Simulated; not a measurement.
# Dielectric response of AlAs (110) films, part 2 of 7

How well do thin zincblende AlAs (110) films screen a perpendicular field?

Plane-wave DFT, PBE, built-in PAW (the session's first sound run).

So far. Step 2 (Relaxing the film, 10 atoms, units 5): The gap is 0.73 eV, with the valence edge 5.22 eV and the conduction edge 4.50 eV under the upper vacuum level.

### Step 3. The relaxed film, single point, 10 atoms, units 5

The film was relaxed beforehand; a single point on the relaxed positions gives its levels and potential.

The input, input.yaml:

```yaml
crystal:
  lattice:
    - [4.00222438, 0.0, 0.0]
    - [0.0, 5.66, 0.0]
    - [0.0, 0.0, 26.004448763]
  atoms:
    - { symbol: Al, position: [0.5, 0.55575873, 0.3617004829] }
    - { symbol: As, position: [0.0, 0.7637780771, 0.3340315377] }
    - { symbol: Al, position: [0.0, -0.0285535246, 0.4182844291] }
    - { symbol: As, position: [0.5, 0.2267150446, 0.4219222565] }
    - { symbol: Al, position: [0.5, 0.4782742381, 0.5000000032] }
    - { symbol: As, position: [0.0, 0.7363292914, 0.499999996] }
    - { symbol: Al, position: [0.0, -0.0285535675, 0.5817155708] }
    - { symbol: As, position: [0.5, 0.226714997, 0.5780777457] }
    - { symbol: Al, position: [0.5, 0.5557586882, 0.6382995162] }
    - { symbol: As, position: [0.0, 0.7637780256, 0.6659684619] }
kpoints:
  mp_grid: { grid: [8, 6, 1] }
hamiltonian:
  xc: pbe
scf:
  occupations: { method: fixed }
  convergence: { dr2_threshold: 1.0e-09 }
efield:
  axis: 3
  dipole_correction: true
  ramp_position: 0.97
  ramp_width: 0.06
output:
  eigenvalues: true
  write_potential: true
  write_density: true
  volumetric_format: npy
```

Command:

```console
$ dft run input.yaml --threads 16 --pin off --max-ram 32768MiB --backend cpu --events-out ev --progress --plain --runs-dir out
```

Numbers of over 12 decimals in the logs are rounded to 6 here.

Output:

```text
[...]
Crystal: 10 atoms, lattice volume = 589.068 Å³
Basis set: ecut = 420 eV, 11581 PW (Γ)
Bands: 55, of which v1, the nominal top of the filled ones, is band 45 counted from 1 (44 counted from 0)
Symmetry: 2 space group operations
k-points: 20 of 48 (time reversal used)
[...]
SCF iter   1: F=—  HF=-26971.033344 eV  |F-HF|=—  |Δ(HF+E_count)|=         —  Δρ=1.45e-3  dr2=5.96e-2  ethr=1.77e-3  p=0.000 e·Å  D=2.29e-9 V/Å  ΔV_dip=-0.00 eV  dr2_dipole=7.19e-8  V_vac-E_F(+/−)=5.09/5.09 eV  ⟨swp⟩=5.5  Hψ=3714  notcnv=0  defer=156
[...]
SCF iter   2: F=—  HF=-26971.030249 eV  |F-HF|=—  |Δ(HF+E_count)|=   3.10e-3  Δρ=8.88e-4  dr2=1.79e-2  ethr=6.63e-5  p=-0.000 e·Å  D=-4.23e-5 V/Å  ΔV_dip=0.00 eV  dr2_dipole=3.06e-7  V_vac-E_F(+/−)=5.29/5.29 eV  ⟨swp⟩=3.0  Hψ=1599  notcnv=0  defer=159
density mixer auto → msr1: gapped (density of states about μ 0.16 of a free-electron gas's, 84 screened modes)
SCF iter   3: F=—  HF=-26971.028595 eV  |F-HF|=—  |Δ(HF+E_count)|=   1.65e-3  Δρ=4.84e-4  dr2=2.03e-3  ethr=1.99e-5  p=0.000 e·Å  D=1.96e-5 V/Å  ΔV_dip=-0.00 eV  dr2_dipole=5.00e-8  V_vac-E_F(+/−)=5.22/5.22 eV  ⟨swp⟩=3.0  Hψ=1280  notcnv=0  defer=160
[...]
SCF iter  10: F=-26971.029367 eV  HF=-26971.029367 eV  |F-HF|=3.42e-10  |Δ(HF+E_count)|=   1.12e-8  Δρ=2.21e-7  dr2=4.49e-10  ethr=1.11e-12  p=-0.000 e·Å  D=-3.56e-9 V/Å  ΔV_dip=0.00 eV  dr2_dipole=5.24e-14  V_vac-E_F(+/−)=5.22/5.22 eV  ⟨swp⟩=16.2  Hψ=5015  notcnv=0
SCF 1 converged in 10 iterations: F = -26971.029367 eV  dr2 = 4.49e-10
[...]
SCF converged after 10 iterations
Free energy (F): -26971.029367 eV
[...]
Internal energy: -26971.029367 eV  (E = F + TS)
E sigma→0 (E₀):  -26971.029367 eV
Fermi energy:    -0.730075 eV
Dipole field:    D = -0.000000 V/Å  (p = -0.000001 e·Å, saw-weighted, corrected)
Work function:   Φ+ = 5.2237 eV   Φ− = 5.2237 eV
[...]
--- Band table (eV; the first three rows and the last of 20) ---
  k-point 0: bands = [... 41 lower, -1.2959, -1.1531, -1.0252, -0.7301, 0.8541, 1.0939, 1.4513, 1.8966, ... 6 higher]
  k-point 1: bands = [... 41 lower, -1.3898, -1.1285, -1.1082, -0.9221, 0.9551, 1.4995, 1.5151, 1.9287, ... 6 higher]
  k-point 2: bands = [... 41 lower, -1.3835, -1.3498, -1.3283, -1.1157, 1.1757, 1.5063, 1.7427, 1.8664, ... 6 higher]
  k-point 19: bands = [... 41 lower, -2.2586, -1.8687, -1.2789, -1.2783, 0.8073, 1.6677, 2.0974, 2.5038, ... 6 higher]
```

Wall time 5.8 s (16 threads of Arm Neoverse V2, shared host); peak memory 2.7 GiB; 84 s of CPU time.

The column dr2 measures how far the density is from self-consistency, as an energy; F and HF (Harris–Foulkes) agree once it is small.

Numbers from this step:

* dipole along the normal: -5.95e-7 e·Å

Running mean over 2.001 Å of the planar mean; the ramp of the sawtooth is left out. Electron's electrostatic potential energy less the highest filled level against z:

| z (Å) | electron's electrostatic potential energy less the highest filled level (eV) |
| --- | --- |
| 4 | 5.22 |
| 6 | 5.18 |
| 8 | 2.18 |
| 10 | -1.81 |
| 12 | -1.08 |
| 14 | -1.08 |
| 16 | -1.81 |
| 18 | 2.17 |
| 20 | 5.18 |
| 22 | 5.22 |

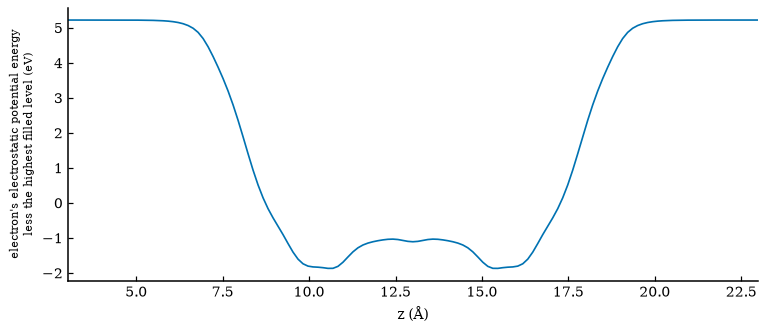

Electron's electrostatic potential energy less the highest filled level against z.

The gap is 0.73 eV, with the valence edge 5.22 eV and the conduction edge 4.50 eV under the upper vacuum level.

### Step 4. Atoms held, 10 atoms, units 5, field 0.05 V/Å

A sawtooth potential applies the field, turning back in the middle of the vacuum. With the dipole correction the typed value is the field outside the slab. The induced dipole is small, so the SCF threshold is tight.

Edit input.yaml of step 3 so:

```diff
@@ -22,3 +22,3 @@
   occupations: { method: fixed }
-  convergence: { dr2_threshold: 1.0e-09 }
+  convergence: { dr2_threshold: 1.0e-10 }
 efield:
@@ -28,4 +28,4 @@
   ramp_width: 0.06
+  amplitude: 0.05
 output:
-  eigenvalues: true
   write_potential: true
```

Output:

```text
[...]
Crystal: 10 atoms, lattice volume = 589.068 Å³
Basis set: ecut = 420 eV, 11581 PW (Γ)
Bands: 55, of which v1, the nominal top of the filled ones, is band 45 counted from 1 (44 counted from 0)
Symmetry: 2 space group operations
k-points: 20 of 48 (time reversal used)
[...]
SCF iter   1: F=—  HF=-26972.570781 eV  |F-HF|=—  |Δ(HF+E_count)|=         —  Δρ=2.41e-2  dr2=5.69e0  ethr=3.10e-3  p=0.066 e·Å  D=2.03e-2 V/Å  ΔV_dip=-0.53 eV  dr2_dipole=2.53e-4  V_vac-E_F(+/−)=7.37/6.71 eV  ⟨swp⟩=5.3  Hψ=3716  notcnv=0  defer=150
[...]
SCF iter  14: F=-26971.030925 eV  HF=-26971.030925 eV  |F-HF|=0.00e0  |Δ(HF+E_count)|=  1.82e-10  Δρ=4.58e-8  dr2=1.23e-11  ethr=1.00e-12  p=0.062 e·Å  D=1.91e-2 V/Å  ΔV_dip=-0.50 eV  dr2_dipole=6.81e-13  V_vac-E_F(+/−)=5.55/4.86 eV  ⟨swp⟩=15.2  Hψ=4047  notcnv=0
SCF 1 converged in 14 iterations: F = -26971.030925 eV  dr2 = 1.23e-11
[...]
SCF converged after 14 iterations
[...]
Free energy (F): -26971.030925 eV
[...]
Internal energy: -26971.030925 eV  (E = F + TS)
E sigma→0 (E₀):  -26971.030925 eV
Fermi energy:    -0.729882 eV
Dipole field:    D = 0.019142 V/Å  (p = 0.062316 e·Å, saw-weighted, corrected)
Work function:   not extracted (applied field tilts the vacuum); planar V_es + V_field profile in the machine report
[...]
--- Band table (eV; the first three rows and the last of 20) ---
  k-point 0: bands = [... 41 lower, -1.2963, -1.1528, -1.0254, -0.7299, 0.8537, 1.0933, 1.4515, 1.8962, ... 6 higher]
  k-point 1: bands = [... 41 lower, -1.3899, -1.1284, -1.1085, -0.9217, 0.9547, 1.4940, 1.5199, 1.9288, ... 6 higher]
  k-point 2: bands = [... 41 lower, -1.3838, -1.3531, -1.3244, -1.1155, 1.1751, 1.5061, 1.7411, 1.8677, ... 6 higher]
  k-point 19: bands = [... 41 lower, -2.2586, -1.8689, -1.2880, -1.2690, 0.8069, 1.6678, 2.0972, 2.5027, ... 6 higher]
```

Elapsed: 6.5 s, on 16 threads; peak memory 2.7 GiB; 95 s of CPU time.

This step gave:

```yaml
gap_on_the_k_mesh: 0.7255 eV
dipole_along_the_normal: 0.06232 e·Å
```

The dipole is 0.0623 e·Å, and the gap on the mesh 0.726 eV.

### Step 5. Atoms held, 10 atoms, units 5, field -0.05 V/Å

Edit input.yaml of step 4 so:

```diff
@@ -28,3 +28,3 @@
   ramp_width: 0.06
-  amplitude: 0.05
+  amplitude: -0.05
 output:
```

Output:

```text
[...]
Crystal: 10 atoms, lattice volume = 589.068 Å³
Basis set: ecut = 420 eV, 11581 PW (Γ)
Bands: 55, of which v1, the nominal top of the filled ones, is band 45 counted from 1 (44 counted from 0)
Symmetry: 2 space group operations
k-points: 20 of 48 (time reversal used)
[...]
k-point 0: bands = [... 41 lower, -1.2963, -1.1528, -1.0254, -0.7299, 0.8537, 1.0933, 1.4515, 1.8962, ... 6 higher]
  k-point 1: bands = [... 41 lower, -1.3899, -1.1284, -1.1085, -0.9217, 0.9547, 1.4940, 1.5199, 1.9288, ... 6 higher]
  k-point 2: bands = [... 41 lower, -1.3838, -1.3531, -1.3244, -1.1155, 1.1751, 1.5061, 1.7411, 1.8677, ... 6 higher]
  k-point 19: bands = [... 41 lower, -2.2586, -1.8689, -1.2880, -1.2690, 0.8069, 1.6678, 2.0972, 2.5027, ... 6 higher]
[key lines of the parts left out:]
SCF converged after 14 iterations
Free energy (F): -26971.030925 eV
Fermi energy:    -0.729882 eV
Dipole field:    D = -0.019142 V/Å  (p = -0.062315 e·Å, saw-weighted, corrected)
```

The job ended after 6.7 s (16 threads; peak memory 2.7 GiB).

The dipole is -0.0623 e·Å, and the gap on the mesh 0.726 eV.

### Step 6. Response with the atoms held, 10 atoms, units 5

This step: plane-wave DFT, PBE, built-in PAW; response to a field along the normal, atoms held.

The two fields give this film's response with the atoms held: the electronic part.

This step gave:

- equivalent conductor thickness p/(ε₀AE): 9.956 Å
- distance between the outer atoms: 8.632 Å
- thickness: 10.01 Å
- inner field over outer field: 0.09151
- local ε in the middle: 10.93

Local field over the applied field, running mean. From the potentials at -0.05 and 0.05 V/Å; running mean over 2.001 Å, taken twice. Local field over applied field against z:

| z (Å) | local field over applied field |
| --- | --- |
| 4 | 0.999 |
| 5 | 0.988 |
| 6 | 0.926 |
| 7 | 0.726 |
| 8 | 0.411 |
| 9 | 0.161 |
| 10 | 0.0820 |
| 11 | 0.0919 |
| 12 | 0.0948 |
| 13 | 0.0899 |
| 14 | 0.0947 |
| 15 | 0.0920 |
| 16 | 0.0820 |
| 17 | 0.160 |
| 18 | 0.410 |
| 19 | 0.725 |
| 20 | 0.925 |
| 21 | 0.988 |

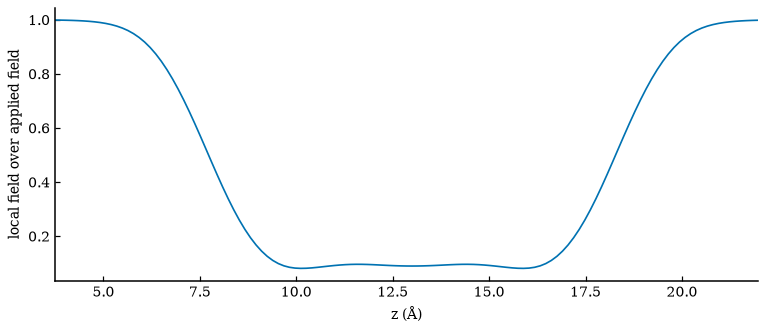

Local field over applied field against z.

The induced electron density oscillates, so the rows of the table below give means over windows of 2.02 Å about each position, cut where the curve ends. Its maxima inside the range that stand out by 2 % of the span (Å: e/Å³ per V/Å): 7.7: 0.00306, 9.2: 9.1e-4, 11.6: 8.0e-4, 13.6: 6.2e-4, 15.6: 9.2e-4, 17.0: -6.6e-4. Its minima: 9.0: 6.6e-4, 10.4: -9.2e-4, 12.4: -6.2e-4, 14.4: -8.0e-4, 16.8: -9.1e-4, 18.3: -0.00306.

Electrons, planar mean, per unit field. The induced electron density by z; means over each step:

| z (Å) | induced electron density (e/Å³ per V/Å) |
| --- | --- |
| 4.77 | 4.7e-5 |
| 6.79 | 0.00147 |
| 8.81 | 0.00118 |
| 10.83 | -1.4e-4 |
| 12.85 | 2.5e-5 |
| 14.87 | 4.4e-5 |
| 16.89 | -7.0e-4 |
| 18.91 | -0.00183 |
| 20.93 | -8.9e-5 |

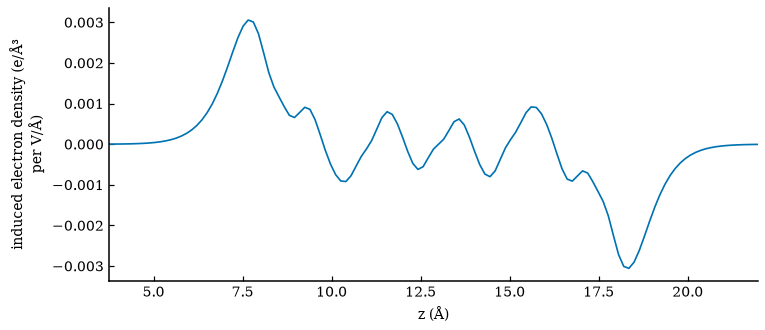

Induced electron density against z.

By hand: between -0.05 and 0.05 V/Å the dipole changes by 0.1246 e·Å, a slope of 1.246 e·Å²/V. A perfect conductor of thickness t has p = ε₀AEt, so t = 180.95 × 1.246 / 22.653 = 9.96 Å (e/ε₀ = 180.95 V·Å, A in Å²).

The induced dipole is that of a conductor 9.96 Å thick.

### Step 7. Relaxing in the field, 10 atoms, field 0.05 V/Å

This step: plane-wave DFT, PBE, built-in PAW.

Now the atoms may follow the field. A weak field makes forces of meV/Å to tens of meV/Å, so the force tolerance is set well below the usual one.

Edit input.yaml of step 5 so:

```diff
@@ -28,3 +28,6 @@
   ramp_width: 0.06
-  amplitude: -0.05
+  amplitude: 0.05
+relax:
+  f_tol: 0.0006
+  max_steps: 70
 output:
```

Output:

```text
[...]
Crystal: 10 atoms, lattice volume = 589.068 Å³
Basis set: ecut = 420 eV, 11581 PW (Γ), exchange–correlation on 54×80×360 points (8 copies of the dense FFT grid, shifted against one another)
Bands: 55, of which v1, the nominal top of the filled ones, is band 45 counted from 1 (44 counted from 0)
Symmetry: 2 space group operations
k-points: 20 of 48 (time reversal used)
[...]
SCF iter   1: F=—  HF=-26972.570817 eV  |F-HF|=—  |Δ(HF+E_count)|=         —  Δρ=2.41e-2  dr2=5.69e0  ethr=3.10e-3  p=0.066 e·Å  D=2.03e-2 V/Å  ΔV_dip=-0.53 eV  dr2_dipole=2.47e-4  V_vac-E_F(+/−)=7.37/6.71 eV  ⟨swp⟩=5.3  Hψ=3659  notcnv=0  defer=149
[...]
SCF iter  14: F=-26971.030943 eV  HF=-26971.030943 eV  |F-HF|=3.64e-12  |Δ(HF+E_count)|=  1.38e-10  Δρ=4.45e-8  dr2=1.07e-11  ethr=1.00e-12  p=0.062 e·Å  D=1.91e-2 V/Å  ΔV_dip=-0.50 eV  dr2_dipole=4.25e-13  V_vac-E_F(+/−)=5.55/4.86 eV  ⟨swp⟩=7.0  Hψ=4853  notcnv=0
SCF 1 converged in 14 iterations: F = -26971.030943 eV  dr2 = 1.07e-11
[...]
relax step   1: F+E_penalty+E_count = -26971.03094331 eV  Δ(F+E_penalty+E_count) = +0.000e0 eV  max|allowed force component| = 1.333e-2 eV/Å  Δτ_max = 0.0000 Å  (14 SCF iters, accepted)
[...]
SCF iter   8: F=-26971.030968 eV  HF=-26971.030968 eV  |F-HF|=1.09e-11  |Δ(HF+E_count)|=  9.09e-11  Δρ=4.88e-8  dr2=1.49e-11  ethr=1.00e-12  p=0.063 e·Å  D=1.94e-2 V/Å  ΔV_dip=-0.51 eV  dr2_dipole=8.25e-13  V_vac-E_F(+/−)=5.55/4.87 eV  ⟨swp⟩=7.0  Hψ=4806  notcnv=0
SCF 2 converged in 8 iterations: F = -26971.030968 eV  dr2 = 1.49e-11
relax step   2: F+E_penalty+E_count = -26971.03096768 eV  Δ(F+E_penalty+E_count) = -2.437e-5 eV  max|allowed force component| = 1.798e-3 eV/Å  Δτ_max = 0.0013 Å  (8 SCF iters, accepted)
SCF iter   1: F=—  HF=-26971.030952 eV  |F-HF|=—  |Δ(HF+E_count)|=         —  Δρ=2.51e-5  dr2=3.87e-6  ethr=1.72e-7  p=0.063 e·Å  D=1.94e-2 V/Å  ΔV_dip=-0.51 eV  dr2_dipole=4.01e-8  V_vac-E_F(+/−)=5.55/4.87 eV  ⟨swp⟩=2.0  Hψ=1836  notcnv=0  defer=160
[...]
SCF iter   7: F=-26971.030969 eV  HF=-26971.030969 eV  |F-HF|=3.64e-12  |Δ(HF+E_count)|=  1.82e-10  Δρ=9.75e-8  dr2=6.11e-11  ethr=1.00e-12  p=0.063 e·Å  D=1.95e-2 V/Å  ΔV_dip=-0.51 eV  dr2_dipole=1.88e-12  V_vac-E_F(+/−)=5.55/4.87 eV  ⟨swp⟩=7.0  Hψ=4970  notcnv=0
SCF 3 converged in 7 iterations: F = -26971.030969 eV  dr2 = 6.11e-11
relax step   3: F+E_penalty+E_count = -26971.03096901 eV  Δ(F+E_penalty+E_count) = -1.332e-6 eV  max|allowed force component| = 2.767e-4 eV/Å  Δτ_max = 0.0008 Å  (7 SCF iters, accepted)
NSCF: frozen V_eff on 20 k-points
[...]
SCF converged after 7 iterations
[...]
Free energy (F): -26971.030969 eV
[...]
Internal energy: -26971.030969 eV  (E = F + TS)
E sigma→0 (E₀):  -26971.030969 eV
Fermi energy:    -0.729755 eV
Dipole field:    D = 0.019456 V/Å  (p = 0.063337 e·Å, saw-weighted, corrected)
Work function:   not extracted (applied field tilts the vacuum); planar V_es + V_field profile in the machine report
[...]
--- Forces (eV/Å), atoms counted from 1 ---
  atom   1  Al     0.00000000     0.00004166     0.00008551
  atom   2  As     0.00000000    -0.00004920     0.00017865
  atom   3  Al     0.00000000     0.00008822    -0.00027633
  atom   4  As     0.00000000     0.00018709     0.00003712
  atom   5  Al     0.00000000    -0.00003495    -0.00001565
  atom   6  As     0.00000000    -0.00001346    -0.00005460
  atom   7  Al     0.00000000     0.00001657    -0.00026642
  atom   8  As     0.00000000    -0.00016188     0.00006803
  atom   9  Al     0.00000000    -0.00012247     0.00002538
  atom  10  As     0.00000000     0.00004844     0.00022168
  max |Σ_I F_I| component: 3.36e-6 eV/Å
--- Band table (eV; the first three rows and the last of 20) ---
  k-point 0: bands = [... 41 lower, -1.2963, -1.1528, -1.0254, -0.7298, 0.8540, 1.0933, 1.4515, 1.8963, ... 6 higher]
  k-point 1: bands = [... 41 lower, -1.3900, -1.1284, -1.1085, -0.9217, 0.9550, 1.4955, 1.5186, 1.9286, ... 6 higher]
  k-point 2: bands = [... 41 lower, -1.3837, -1.3520, -1.3256, -1.1156, 1.1754, 1.5062, 1.7417, 1.8671, ... 6 higher]
  k-point 19: bands = [... 41 lower, -2.2584, -1.8690, -1.2871, -1.2700, 0.8069, 1.6676, 2.0972, 2.5031, ... 6 higher]
--- Relaxed structure (3 steps of the walk, 3 accepted, 0 SCFs on fresh bases) ---
  F+E_penalty+E_count = -26971.03096901 eV   max|allowed force component| = 2.767e-4 eV/Å
  atoms:
    - { symbol: Al, position: [0.5, 0.555707, 0.361730] }
    - { symbol: As, position: [0.0, 0.763655, 0.334011] }
    - { symbol: Al, position: [0.0, -0.028541, 0.418289] }
    - { symbol: As, position: [0.5, 0.226684, 0.421910] }
    - { symbol: Al, position: [0.5, 0.478249, 0.500021] }
    - { symbol: As, position: [0.0, 0.736332, 0.499960] }
    - { symbol: Al, position: [0.0, -0.028554, 0.581725] }
    - { symbol: As, position: [0.5, 0.226757, 0.578071] }
    - { symbol: Al, position: [0.5, 0.555807, 0.638335] }
    - { symbol: As, position: [0.0, 0.763904, 0.665948] }
```

Wall time 13 s (16 threads); peak memory 2.6 GiB.

Hardly anything moved in the relaxation; the energy changed by under 0.2 meV an atom.

This step gave:

- gap on the k-mesh: 0.7258 eV
- dipole along the normal: 0.06334 e·Å

The relaxation took 3 steps and lowered the energy by 2.6e-5 eV; the largest force on the free atoms ends at 2.8e-4 eV/Å.

The dipole is 0.0633 e·Å, and the gap on the mesh 0.726 eV.

### Step 8. Field on, atoms free, 10 atoms, field -0.05 V/Å

The opposite sign, again from the field-free geometry; the difference of the two cancels what relaxes without a field.

Edit input.yaml of step 7 so:

```diff
@@ -28,3 +28,3 @@
   ramp_width: 0.06
-  amplitude: 0.05
+  amplitude: -0.05
 relax:
```

Output:

```text
[...]
Crystal: 10 atoms, lattice volume = 589.068 Å³
Basis set: ecut = 420 eV, 11581 PW (Γ), exchange–correlation on 54×80×360 points (8 copies of the dense FFT grid, shifted against one another)
Bands: 55, of which v1, the nominal top of the filled ones, is band 45 counted from 1 (44 counted from 0)
Symmetry: 2 space group operations
k-points: 20 of 48 (time reversal used)
[...]
- { symbol: Al, position: [0.0, -0.028554, 0.418275] }
    - { symbol: As, position: [0.5, 0.226757, 0.421929] }
    - { symbol: Al, position: [0.5, 0.478249, 0.499979] }
    - { symbol: As, position: [0.0, 0.736332, 0.500040] }
    - { symbol: Al, position: [0.0, -0.028541, 0.581711] }
    - { symbol: As, position: [0.5, 0.226685, 0.578090] }
    - { symbol: Al, position: [0.5, 0.555707, 0.638270] }
    - { symbol: As, position: [0.0, 0.763655, 0.665989] }
[key lines of the parts left out:]
SCF converged after 7 iterations
Free energy (F): -26971.030969 eV
Fermi energy:    -0.729755 eV
Dipole field:    D = -0.019456 V/Å  (p = -0.063337 e·Å, saw-weighted, corrected)
```

Wall time 12 s (16 threads); peak memory 2.6 GiB.

Hardly anything moved in the relaxation; the energy changed by under 0.2 meV an atom.

The relaxation took 3 steps and lowered the energy by 2.6e-5 eV; the largest force on the free atoms ends at 2.8e-4 eV/Å.

The dipole is -0.0633 e·Å, and the gap on the mesh 0.726 eV.

### Step 9. Response with the atoms relaxed, 10 atoms, units 5

This step: plane-wave DFT, PBE, built-in PAW; response to a field along the normal, atoms relaxed.

The two relaxed runs give the static response.

Numbers from this step:

```
equivalent conductor thickness p/(ε₀AE) : 10.12 Å
inner field over outer field            : 0.08737
local ε in the middle                   : 11.45
```

Local field over the applied field, running mean. From the potentials at -0.05 and 0.05 V/Å; running mean over 2.001 Å, taken twice. Table of local field over applied field by z:

| z (Å) | local field over applied field |
| --- | --- |
| 4 | 0.999 |
| 6 | 0.921 |
| 8 | 0.424 |
| 10 | 0.0352 |
| 12 | 0.0916 |
| 14 | 0.0917 |
| 16 | 0.0352 |
| 18 | 0.423 |
| 20 | 0.921 |

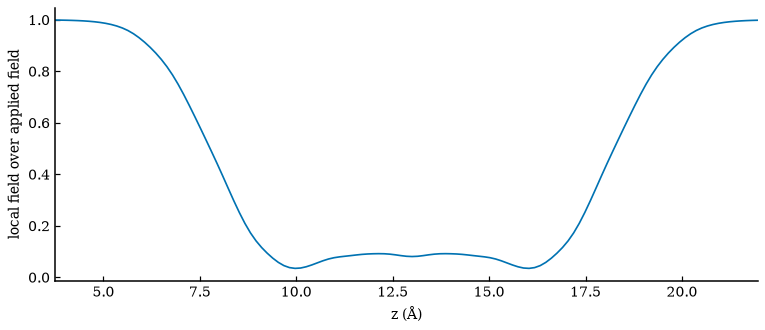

Local field over applied field, plotted against z.

The induced dipole is that of a conductor 10.12 Å thick.

(Continued in part 3 of 7.)

[Logs are printed without paths, hosts, clocks, repeated set-up lines and the standing remarks that a program may print on its own settings, such as how far it seeks lower states.]

[Hosts, paths, dates, database ids (printed as entryN), source tags and the programs' standing remarks are cut or masked in the printed files.]

[Maps of the electrostatic potential energy from the program leave out the sawtooth potential of an applied field or a dipole correction, so their vacuum need not be flat; planar profiles and work functions include it.]
